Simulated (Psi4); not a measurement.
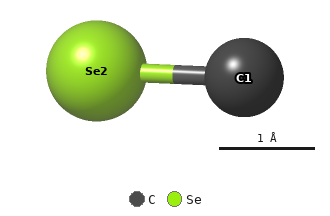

**Figure 1.** The input geometry (ball-and-stick view, seen at a tilt; atoms are numbered from 1 in the order of the input). Bond lengths as drawn: C–Se 1.65 Å.

## Energy and gradient calculation, with input and output: CSe

System: CSe, SMILES [C][Se].
Method: HF/STO-3G, RHF (Psi4 1.11).

The geometry comes from this level: GFN2-xTB.

## Input (cse.inp)
```
memory 1.6 GB

molecule {
  0 1
  C      0.00000000     0.00000000     0.00000000
  Se     0.00000000     0.00000000     3.12609834
  units au
  symmetry c1
}

set {
  basis         STO-3G
  puream        true
  e_convergence 1e-09
  d_convergence 1e-08
  scf_type      pk
}

gradient('scf')
```

Machine: 1 thread of AMD EPYC (Zen 5), 64 GiB of memory available, shared host.

Run as:
```bash
psi4 -i cse.inp -o cse.out -n 1
```

## Output
```
Psi4 1.11 release

gradient() will perform analytic gradient computation.

   => Loading Basis Set <=

    Name: STO-3G
    Role: ORBITAL
    Keyword: BASIS

         ---------------------------------------------------------
                                   SCF
                              RHF Reference
                        1 Threads,   1525 MiB Core
         ---------------------------------------------------------

  ==> Geometry <==

    Molecular point group: c1
    Full point group: C_inf_v

    Geometry (in Bohr), charge = 0, multiplicity = 1:

       Center              X                  Y                   Z               Mass
    ------------   -----------------  -----------------  -----------------  -----------------
         C            0.000000000000     0.000000000000    -2.717976063989    12.000000000000
         SE           0.000000000000     0.000000000000     0.408122276011    79.916521800000

  Running in c1 symmetry.

  Rotational constants: A = ************  B =      0.59042  C =      0.59042 [cm^-1]
  Rotational constants: A = ************  B =  17700.49551  C =  17700.49551 [MHz]
  Nuclear repulsion =   65.257064177961851

  Charge       = 0
  Multiplicity = 1
  Electrons    = 40
  Nalpha       = 20
  Nbeta        = 20

  ==> Algorithm <==

  SCF Algorithm Type is PK.
  DIIS enabled.
  MOM disabled.
  Fractional occupation disabled.
  Guess Type is SAD.
  Energy threshold   = 1.00e-09
  Density threshold  = 1.00e-08
  Integral threshold = 1.00e-12

  ==> Primary Basis <==

  Basis Set: STO-3G
    Blend: STO-3G
    Number of shells: 11
    Number of basis functions: 23
    Number of Cartesian functions: 24
    Spherical Harmonics?: true
    Max angular momentum: 2

  ==> Integral Setup <==

  Using in-core PK algorithm.
   Calculation information:
      Number of atoms:                   2
      Number of AO shells:              11
      Number of primitives:             33
      Number of atomic orbitals:        24
      Number of basis functions:        23

      Integral cutoff                 1.00e-12
      Number of threads:                 1

  Performing in-core PK
  Using 76452 doubles for integral storage.
  We computed 2016 shell quartets total.
  Whereas there are 2211 unique shell quartets.

  ==> DiskJK: Disk-Based J/K Matrices <==

    J tasked:                  Yes
    K tasked:                  Yes
    wK tasked:                  No
    Memory [MiB]:             1144
    Schwarz Cutoff:          1E-12

  Minimum eigenvalue in the overlap matrix is 2.5377351010E-01.
  Reciprocal condition number of the overlap matrix is 1.3806542562E-01.
    Using symmetric orthogonalization.

  ==> Pre-Iterations <==

  SCF Guess: Superposition of Atomic Densities via on-the-fly atomic UHF (no occupation information).

   -------------------------
    Irrep   Nso     Nmo
   -------------------------
     A         23      23
   -------------------------
    Total      23      23
   -------------------------

  ==> Iterations <==

                        Total Energy        Delta E     RMS |[F,P]|

   @RHF iter SAD: -2408.03669796539225   -2.40804e+03   0.00000e+00
   @RHF iter   1: -2410.60419203388119   -2.56749e+00   2.23023e-02 DIIS/ADIIS
   @RHF iter   2: -2410.52108125995028    8.31108e-02   2.92712e-02 DIIS/ADIIS
   @RHF iter   3: -2410.83406455081285   -3.12983e-01   8.26825e-04 DIIS/ADIIS
   @RHF iter   4: -2410.83440695427953   -3.42403e-04   3.58144e-04 DIIS/ADIIS
   @RHF iter   5: -2410.83449076816260   -8.38139e-05   8.23265e-05 DIIS
   @RHF iter   6: -2410.83449846416170   -7.69600e-06   1.34580e-05 DIIS
   @RHF iter   7: -2410.83449861224017   -1.48078e-07   2.62895e-07 DIIS
   @RHF iter   8: -2410.83449861228382   -4.36557e-11   9.02463e-08 DIIS
   @RHF iter   9: -2410.83449861228792   -4.09273e-12   4.59389e-09 DIIS
  Energy and wave function converged.

  ==> Post-Iterations <==

    Orbital Energies [Eh]
    ---------------------

    Doubly Occupied:

       1A   -455.630947     2A    -58.796625     3A    -53.510819
       4A    -53.510134     5A    -53.510134     6A    -11.047275
       7A     -8.259836     8A     -6.099958     9A     -6.092095
      10A     -6.092095    11A     -1.719749    12A     -1.713641
      13A     -1.713641    14A     -1.707598    15A     -1.707598
      16A     -0.953831    17A     -0.558533    18A     -0.348095
      19A     -0.341453    20A     -0.341453

    Virtual:

      21A      0.206676    22A      0.206676    23A      0.562445

    Final Occupation by Irrep:
              A
    DOCC [    20 ]
    NA   [    20 ]
    NB   [    20 ]

  @RHF Final Energy: -2410.83449861228792

   => Energetics <=

    Nuclear Repulsion Energy =             65.2570641779618512
    One-Electron Energy =               -3504.8721026901089317
    Two-Electron Energy =                1028.7805398998593773
    Total Energy =                      -2410.8344986122879163

Computation Completed

Properties will be evaluated at   0.000000,   0.000000,   0.000000 [a0]

Properties computed using the SCF density matrix

 Multipole Moments:

 ------------------------------------------------------------------------------------
     Multipole            Electronic (a.u.)      Nuclear  (a.u.)        Total (a.u.)
 ------------------------------------------------------------------------------------

 L = 1.  Multiply by 2.5417464519 to convert [e a0] to [Debye]
 Dipole X            :         -0.0000000            0.0000000           -0.0000000
 Dipole Y            :         -0.0000000            0.0000000           -0.0000000
 Dipole Z            :          2.5389276           -2.4316990            0.1072286
 Magnitude           :                                                    0.1072286

 ------------------------------------------------------------------------------------

	total time  =          0 seconds =       0.00 minutes

         ------------------------------------------------------------
                                   SCF GRAD
         ------------------------------------------------------------

  ==> Geometry <==

    Molecular point group: c1
    Full point group: C_inf_v

    Geometry (in Bohr), charge = 0, multiplicity = 1:

       Center              X                  Y                   Z               Mass
    ------------   -----------------  -----------------  -----------------  -----------------
         C            0.000000000000     0.000000000000    -2.717976063989    12.000000000000
         SE           0.000000000000     0.000000000000     0.408122276011    79.916521800000

  Nuclear repulsion =   65.257064177961851

  ==> Basis Set <==

  Basis Set: STO-3G
    Blend: STO-3G
    Number of shells: 11
    Number of basis functions: 23
    Number of Cartesian functions: 24
    Spherical Harmonics?: true
    Max angular momentum: 2

  ==> DirectJKGrad: Integral-Direct SCF Gradients <==

    Gradient:                    1
    J tasked:                  Yes
    K tasked:                  Yes
    wK tasked:                  No
    Integrals threads:           1
    Schwarz Cutoff:          1E-12

  -Total Gradient:
     Atom            X                  Y                   Z
    ------   -----------------  -----------------  -----------------
       1       -0.000000000000    -0.000000000000    -0.006709201874
       2        0.000000000000     0.000000000000     0.006709201884

	total time  =          1 seconds =       0.02 minutes

    Psi4 run time: 0:00:00.55
```

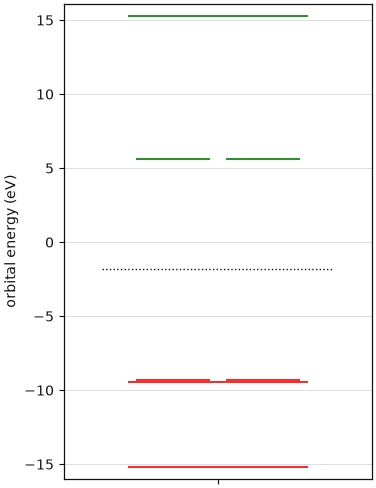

**Figure 2.** Orbital energies near the frontier; the dotted line parts filled from empty levels, and levels within 0.02 eV of each other stand side by side. Highest filled −9.29 eV, lowest empty 5.62 eV, 14.91 eV apart.

## Key numbers

- outcome: converged
- total energy: −2410.834499 hartree
- basis functions: 23
- largest force: 0.345 eV/Å
- HOMO: −9.29 eV
- LUMO: 5.62 eV
- dipole moment: 0.27 D
- wall time: 1.5 s
- peak memory: 0.19 GiB
